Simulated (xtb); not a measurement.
# GFN1-xTB run of CHAlFN (SMILES N#[C][AlH][F])

Aim: the energy change on altering one bond length of CHAlFN at GFN1-xTB, from 2 runs. 

The results are computed with xtb 6.7.1 later snapshot.

18 further runs of the same task are left out: 18 set aside as unsound or not needed.

## 1. The molecule

CHAlFN: 5 atoms, total charge 0, spin state singlet. As SMILES, `N#[C][AlH][F]`. Geometry: a GFN2-xTB relaxation, a rough one for these elements and not checked as a minimum.

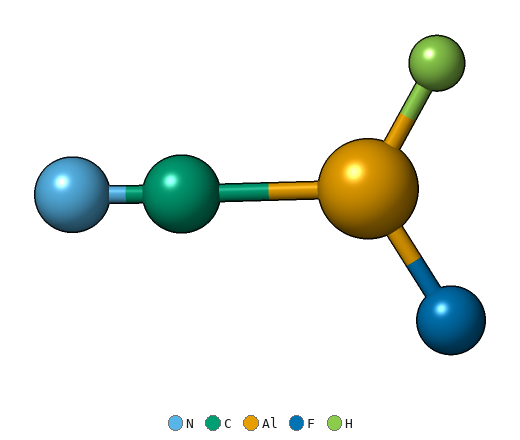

The structure, seen from a chosen angle (nitrogen blue, carbon teal, aluminium amber, fluorine blue, hydrogen green).

## 2. Energy and gradient at GFN1-xTB

Contents of .CHRG:

```
0
```

Contents of .UHF:

```
0
```

Contents of struc.xyz:

```xyz
5

N      1.990500    -1.023050     0.928020
C      1.046060    -0.538680     0.482680
Al    -0.580800     0.304910    -0.241270
F     -0.939070     0.177770    -1.835080
H     -1.516690     1.079050     0.665650
```

Run with:

```bash
$ xtb struc.xyz --grad --gfn 1 > run.log 2> xtb.err
```

What it wrote:

```text
* xtb version 6.7.1
[...]
          :  # basis functions                  24          :
[...]
          :  # electrons                        20          :
[...]
          :  Hamiltonian                  GFN1-xTB          :
[...]
          :  net charge                          0          :
          :  unpaired electrons                  0          :
[...]
   *** convergence criteria satisfied after 8 iterations ***
[...]
         ::                     SUMMARY                     ::
         :::::::::::::::::::::::::::::::::::::::::::::::::::::
         :: total energy             -12.293602653157 Eh    ::
         :: gradient norm              0.026502216021 Eh/a0 ::
         :: HOMO-LUMO gap              5.456372865470 eV    ::
         ::.................................................::
         :: SCC energy               -12.409708324013 Eh    ::
         :: -> electrostatic           0.035479616667 Eh    ::
         :: repulsion energy           0.117157025640 Eh    ::
         :: dispersion energy         -0.001051354784 Eh    ::
         :: halogen bond corr.         0.000000000000 Eh    ::
         :: add. restraining           0.000000000000 Eh    ::
         :: total charge              -0.000000000000 e     ::
         :::::::::::::::::::::::::::::::::::::::::::::::::::::
[...]
        10        2.0000           -0.4700054             -12.7895 (HOMO)
        11                         -0.2694874              -7.3331 (LUMO)
[...]
     #   Z sym  total        # sym  WBO       # sym  WBO       # sym  WBO
 ---------------------------------------------------------------------------
     1   7      3.068 --     2      2.851     3      0.190
     2   6      3.842 --     1      2.851     3      0.882
     3  13      3.055 --     4      1.111     2      0.882     5      0.872
                             1      0.190
     4   9      1.179 --     3      1.111
     5   1      0.998 --     3      0.872
 ---------------------------------------------------------------------------
[...]
          | TOTAL ENERGY              -12.293602653157 Eh   |
          | GRADIENT NORM               0.026502216021 Eh/α |
          | HOMO-LUMO GAP               5.456372865470 eV   |
           -------------------------------------------------
[...]
```

Standard error:

```text
normal termination of xtb
```

Wall time 0.018 s (1 thread of Arm Neoverse V1, shared host).

## 3. The distorted shape

Contents of coord:

```
$coord
      4.222579797393     -2.172372461086      1.958882541883  n
      2.437846856252     -1.257045818101      1.117311909542  c
     -1.097552933183      0.576196392660     -0.455934222088  al
     -1.774585111852      0.335936613175     -3.467798616778  f
     -2.866128715959      2.039108974777      1.257896194857  h
$end
```

Run with:

```bash
$ xtb coord --grad --gfn 1 > out.txt
```

What it wrote:

```text
* xtb version 6.7.1
[...]
          :  # basis functions                  24          :
[...]
          :  # electrons                        20          :
[...]
          :  Hamiltonian                  GFN1-xTB          :
[...]
          :  net charge                          0          :
          :  unpaired electrons                  0          :
[...]
   *** convergence criteria satisfied after 9 iterations ***
[...]
         ::                     SUMMARY                     ::
         :::::::::::::::::::::::::::::::::::::::::::::::::::::
         :: total energy             -12.275956243659 Eh    ::
         :: gradient norm              0.061079979740 Eh/a0 ::
         :: HOMO-LUMO gap              4.145080285754 eV    ::
         ::.................................................::
         :: SCC energy               -12.385544066897 Eh    ::
         :: -> electrostatic           0.035760291815 Eh    ::
         :: repulsion energy           0.110609565349 Eh    ::
         :: dispersion energy         -0.001021742111 Eh    ::
         :: halogen bond corr.         0.000000000000 Eh    ::
         :: add. restraining           0.000000000000 Eh    ::
         :: total charge               0.000000000000 e     ::
         :::::::::::::::::::::::::::::::::::::::::::::::::::::
[...]
        10        2.0000           -0.4605563             -12.5324 (HOMO)
        11                         -0.3082274              -8.3873 (LUMO)
[...]
     #   Z sym  total        # sym  WBO       # sym  WBO       # sym  WBO
 ---------------------------------------------------------------------------
     1   7      3.080 --     2      2.879     3      0.172
     2   6      3.818 --     1      2.879     3      0.816
     3  13      2.964 --     4      1.119     5      0.857     2      0.816
                             1      0.172
     4   9      1.193 --     3      1.119
     5   1      1.002 --     3      0.857
 ---------------------------------------------------------------------------
[...]
          | TOTAL ENERGY              -12.275956243659 Eh   |
          | GRADIENT NORM               0.061079979740 Eh/α |
          | HOMO-LUMO GAP               4.145080285754 eV   |
           -------------------------------------------------
[...]
```

Standard error:

```text
normal termination of xtb
```

It took 0.018 s on 1 thread of Arm Neoverse V1, shared host.

## 4. Results

Level: GFN1-xTB.

```
                                                          quantity         value
                                         first shape: total energy  -12.29360 Eh
                                        first shape: dipole moment        2.72 D
                                          first shape: HOMO energy     -12.79 eV
                                          first shape: LUMO energy      -7.33 eV
                                        first shape: HOMO–LUMO gap       5.46 eV
                                    first shape: dispersion energy  -2.76 kJ/mol
                             first shape: largest force on an atom    1.097 eV/Å
                                     distorted shape: total energy  -12.27596 Eh
                                    distorted shape: dipole moment        3.65 D
                                      distorted shape: HOMO energy     -12.53 eV
                                      distorted shape: LUMO energy      -8.39 eV
                                    distorted shape: HOMO–LUMO gap       4.15 eV
                                distorted shape: dispersion energy  -2.68 kJ/mol
                         distorted shape: largest force on an atom    2.374 eV/Å
energy change with the C2–Al3 bond stretched from 1.970 to 2.266 Å      0.480 eV
```

**Reading.** With the C2–Al3 bond stretched from 1.970 to 2.266 Å the energy rises by 0.48 eV (46.3 kJ/mol). The first shape isn't relaxed at this level, so the change isn't measured from a minimum. The largest force (first shape) is 1.10 eV/Å: the shape isn't a stationary point for this species at this level. Mulliken charges (first shape) run from -0.33 on F4 to +0.53 on Al3. Mulliken charges (distorted shape) run from -0.32 on F4 to +0.52 on Al3.
